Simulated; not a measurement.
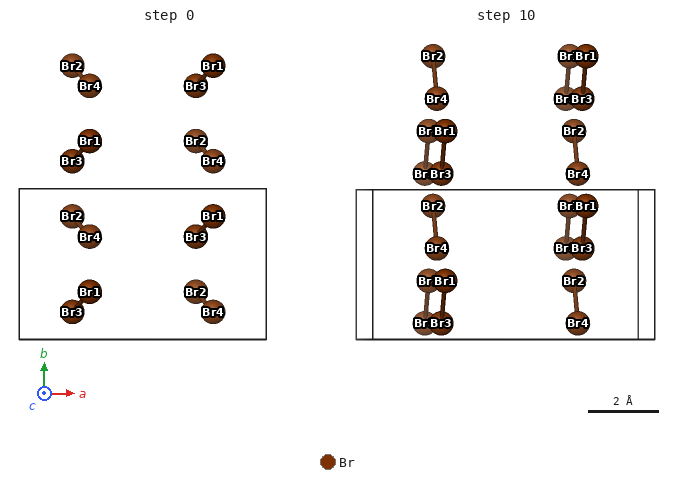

The structure of crystalline Br (built on the F_15 type) (coarse preliminary run) before (left) and after (right) a relaxation, at one scale.

Style: ball-and-stick. Shown: the conventional cell (2 times the calculation's cell), repeated 1 × 2 × 1 with one cell outlined, along the c axis. Lengths and directions refer to the drawn axes.

Case: F type (C2/c, No. 15).

Theory: DFT PBE, scalar-relativistic, plane waves, PAW.

The input:
```yaml
crystal:
  lattice:
    - [3.6265640661, -2.162750934, 0.0]
    - [3.6265640661, 2.162750934, 0.0]
    - [-2.023912874, 0.0, 9.3847433653]
  atoms:
    - { symbol: Br, position: [0.968, 0.602, 0.0997] }
    - { symbol: Br, position: [0.398, 0.032, 0.4003] }
    - { symbol: Br, position: [0.032, 0.398, 0.9003] }
    - { symbol: Br, position: [0.602, 0.968, 0.5997] }
basis:
  ecutwfc: 420
kpoints:
  mp_grid: { grid: [6, 6, 2] }
hamiltonian:
  xc: pbe
scf:
  occupations: { method: gaussian, width: 0.1 }
  lower_state_search: "off"
output:
  forces: true
  stress: true
  eigenvalues: true
relax:
  adjacent_minimum: "off"
  f_tol: 0.04
  max_steps: 70
  cell: { stress_tol: 0.4 }
```

> Summarise the run.

The largest moves relative to the cell, 0.47 Å, are those of Br1, Br2, Br3 and Br4. Br3 goes roughly along [2 −3 −1]. Cell: a 7.253 → 8.156 Å (+12.4 %), b 4.326 → 4.298 Å (−0.6 %), c 9.601 → 8.697 Å (−9.4 %), β 102.2° → 94.1°. Volume +3.3 %. Near-neighbour distances that change, for instance: Br1–Br2 3.726 → 3.142 Å, Br1–Br3 1.962 → 2.390 Å. The space group stays C2/c (No. 15). After 8 accepted moves (10 points after the start) the energy has fallen by 835 meV per atom. The largest force component goes from 11 to 0.0079 eV/Å. Pressure: 16.33 GPa at the start and 0.03 GPa at the end. The line search rejected the trial step at point 5 of the run. The SCF was repeated once at an unchanged geometry on a basis and grid sized afresh for the cell, which shifted the energy by 1.0 meV per atom at most. The run took about 26 core-seconds on a shared host.
